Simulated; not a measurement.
CH$_{6}$Al (charge −1): single-point calculation

- system: CH$_{6}$Al, charge −1, multiplicity 3, SMILES [CH3][AlH3-]
- method: CCSD/cc-pV(D+d)Z, UHF

The run did not end well. The geometry is that of the parent species in another charge or spin state. The geometry comes from this level: GFN2-xTB.

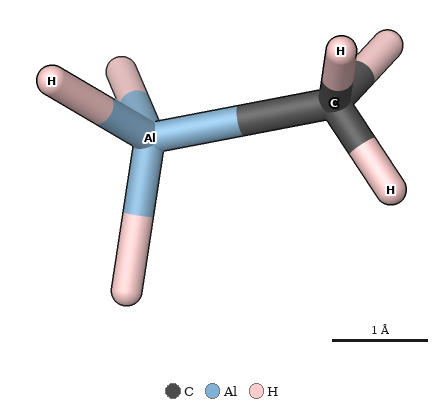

**Figure 1.** The structure as given in the input (stick view, seen at a tilt). Sticks mark near contacts. Bond lengths as drawn: Al–C 2.05 Å, Al–H 1.63 Å and C–H 1.10 Å.

The input:
```yaml
crystal:
  periodic: [false, false, false]
  atoms:
    - symbol: C
      position_ang: [-0.185370, 0.110880, -1.047660]
    - symbol: Al
      position_ang: [0.169610, -0.101930, 0.963040]
    - symbol: H
      position_ang: [-0.521810, -0.816370, -1.536220]
    - symbol: H
      position_ang: [0.700640, 0.430360, -1.617480]
    - symbol: H
      position_ang: [-0.960790, 0.856480, -1.281010]
    - symbol: H
      position_ang: [-0.795660, 0.899680, 1.806550]
    - symbol: H
      position_ang: [1.722010, 0.255820, 1.292680]
    - symbol: H
      position_ang: [-0.128620, -1.634930, 1.420110]
basis:
  gaussian:
    orbitals: cc-pV_D+d_Z.json
    fitting:
      mean_field: def2-universal-jkfit
total_charge: -1
magnetization:
  spin_polarized: true
  initial_magnetization: 2
correlation:
  method: ccsd
  electrons: all
accuracy: low
output:
  orbitals: {seedname: orbitals}
```

Run as:
```bash
dft run run.yaml --threads 1 --pin off --max-ram 2610MiB --events-out events.jsonl --progress --plain --runs-dir runs
```

The program's output:
```
Functional definition: HF
  name "HF"
  exchange = exact_x
  correlation = 0
311 factors; integrals over basis functions are off by at most 5.9e-1 eV
mean field evaluation 1: about -7699.8176 eV, gradient 1.5e1 eV
mean field evaluation 2: about -7701.5469 eV, gradient 6.0e0 eV
mean field evaluation 4: about -7701.8518 eV, gradient 6.2e-1 eV
mean field evaluation 8: about -7699.8176 eV, gradient 1.5e1 eV
mean field evaluation 16: about -7701.2905 eV, gradient 2.4e0 eV
mean field evaluation 32: about -7701.4440 eV, gradient 6.8e-2 eV
mean field evaluation 64: about -7701.4456 eV, gradient 9.0e-2 eV
mean field evaluation 96: about -7700.7975 eV, gradient 3.6e0 eV
mean field evaluation 128: about -7700.9287 eV, gradient 4.3e-1 eV
mean field evaluation 160: about -7700.7762 eV, gradient 2.8e-1 eV
mean field evaluation 192: about -7700.7656 eV, gradient 2.3e-1 eV
mean field evaluation 224: about -7700.7516 eV, gradient 2.6e-4 eV
mean field -7701.86403179 eV, -283.0382826573 hartree, gradient 3.5e-6 eV, S^2 2.008903; 15 other end points of the search recorded, 0 dependent functions left out
determinant -7701.86403179 eV, -283.0382826573 hartree, with singles and doubles -7710.42156168 eV, -283.3527660804 hartree
determinant -7701.44740300 eV, -283.0229718316 hartree, with singles and doubles -7710.00589947 eV, -283.3374907759 hartree
determinant -7701.44476218 eV, -283.0228747835 hartree, with singles and doubles -7710.00377639 eV, -283.3374127541 hartree
determinant -7701.31861619 eV, -283.0182390039 hartree, with singles and doubles -7710.15895300 eV, -283.3431153894 hartree
determinant -7701.31657680 eV, -283.0181640574 hartree, with singles and doubles -7710.15713399 eV, -283.3430485421 hartree
determinant -7700.98331921 eV, -283.0059170670 hartree, with singles and doubles -7709.45609793 eV, -283.3172859418 hartree
determinant -7700.98160723 eV, -283.0058541529 hartree, with singles and doubles -7709.45432372 eV, -283.3172207409 hartree
determinant -7700.98109867 eV, -283.0058354637 hartree, with singles and doubles -7709.45434391 eV, -283.3172214830 hartree
determinant -7700.75957214 eV, -282.9976945139 hartree, with singles and doubles -7709.22656452 eV, -283.3088507445 hartree
determinant -7700.74950244 eV, -282.9973244592 hartree, with singles and doubles -7709.47740661 eV, -283.3180690213 hartree
determinant -7701.86403179 eV, -283.0382826573 hartree, with singles and doubles -7710.42383149 eV, -283.3528494942 hartree
determinant -7701.44740300 eV, -283.0229718316 hartree, with singles and doubles -7710.04505425 eV, -283.3389296873 hartree
determinant -7701.44476218 eV, -283.0228747835 hartree, with singles and doubles -7710.04397688 eV, -283.3388900949 hartree
determinant -7701.31861619 eV, -283.0182390039 hartree, with singles and doubles -7710.35060241 eV, -283.3501583753 hartree
```

Outcome:

| quantity | value |
| --- | --- |
| outcome | stopped at the time limit |
| hardware | 1 thread of Arm Neoverse V2, 128 GiB of memory available, shared host |
| wall time | 2 min |
| peak memory | 0.37 GiB |

The run was cut off by its time limit, so the output is incomplete. The input asks for low accuracy.
